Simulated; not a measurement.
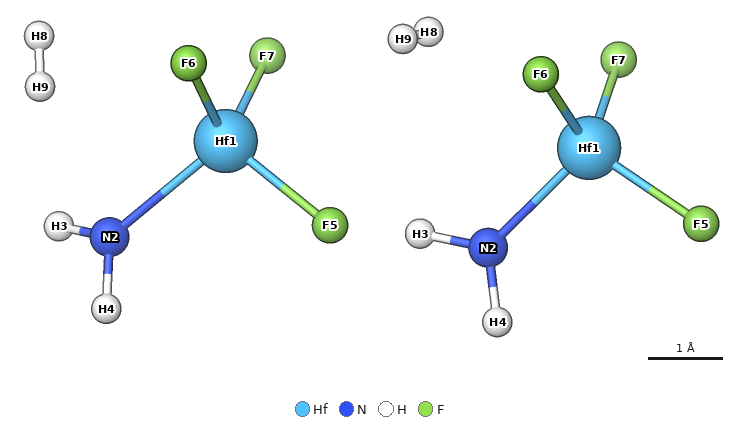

Two geometries of HfNH4F3, drawn at one scale. One is the start of a relaxation, the other its converged end. The picture is a ball-and-stick view, seen at a tilt.

Method: RKS PBE-D4/def2-SVP. (no spin polarisation; force threshold 0.03 eV/Å; at most 50 steps)

Which one is relaxed?

Answer. The right one is the relaxed one. The run was meant to prepare an end point of a later path (reaction) calculation, from a guessed geometry; whether the relaxed structure still is that end point isn't judged here. The atom that moves furthest after the best rigid fit is H9 (0.67 Å). Largest moves by element: H 0.67 Å, F 0.27 Å, N 0.20 Å, Hf 0.12 Å. Among the contacts that change: Hf1–H9 2.723 → 2.996 Å, Hf1–N2 2.149 → 2.031 Å, Hf1–H8 3.049 → 2.957 Å, H8–H9 0.724 → 0.770 Å. Among the angles between lasting bonds that change: F5–Hf1–F6 107.6° → 110.5°, Hf1–N2–H4 122.2° → 124.8°, N2–Hf1–F7 112.7° → 110.2°. Among other motions, groups turn about Hf1–N2 by about 25°. After 20 accepted moves (24 points after the start) the energy has fallen by 22.6 kJ/mol. Largest force component: 1.8 eV/Å at the start, 0.016 eV/Å at the end. The line search rejected the trial steps at points 9, 12, 14, 18 of the run, counted from 0. Cost: 63 s on 2 threads of Arm Neoverse V1, on a shared host, peak memory 0.21 GiB.
